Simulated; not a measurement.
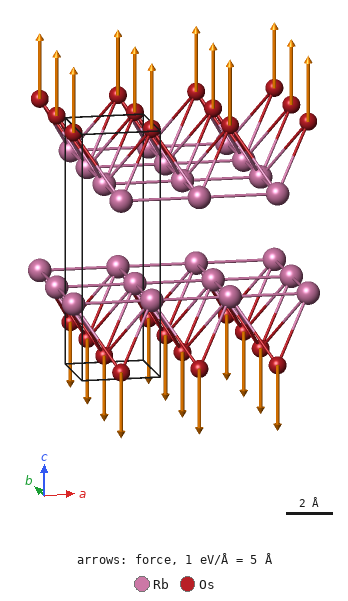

Starting geometry of a crystal of RbOs (a generated structure, set up in P4/nmm) with the computed forces as orange arrows. The picture is a ball-and-stick view of the cell of the calculation, repeated 3 × 3 × 1 with one cell outlined, seen slightly off an axis.

Level of theory: DFT PBE, scalar-relativistic, plane waves, PAW. (plane-wave cutoff 420 eV; k-point mesh 14 × 14 × 4; occupations gaussian; smearing width 0.1 eV; no spin polarisation; cell and atoms relaxed; force threshold 0.01 eV/Å; at most 80 steps)

Q: What follows when this structure is relaxed?

A: It isn't relaxed: the largest force vector, on Os atoms, is 0.59 eV/Å. The atoms end up moving mostly along the starting forces (cosine between the two patterns 1.00). The largest moves relative to the cell, 0.12 Å, are those of Os atoms. By element the largest moves are Os 0.12 Å, Rb 0.01 Å. Cell: a = b 3.480 → 3.520 Å (+1.1 %), c 10.963 → 10.940 Å (−0.2 %). Volume +2.1 %. Some distances before and after: Os–Rb 3.323 → 3.196 Å, Os–Rb 3.697 → 3.794 Å, Rb–Rb 3.480 → 3.520 Å, Os–Os 2.525 → 2.511 Å. The space group stays P4/nmm (No. 129). Over 4 accepted moves (6 points after the start) the energy falls by 0.112 eV per cell of the calculation. The largest force component goes from 0.59 to 0.0049 eV/Å. The pressure goes from 0.16 to 0.01 GPa. The line search rejected the trial step at point 2 of the run, counted from 0. At 1 point the geometry stayed and the basis and grid were re-selected for the new cell (energy shift of 0.3 meV per cell of the calculation at most each time).

The PBE cell relaxation behind this (4 atoms in its input) needed 2 min of wall time on one thread of Intel Xeon Platinum 8488C (Sapphire Rapids), with a peak memory of 0.73 GiB. The command was `dft run input.yaml --threads 1 --pin off --max-ram 2048MiB --backend cpu --events-out ev --progress --plain --runs-dir out`. The host was shared with other jobs. The program was a development build.
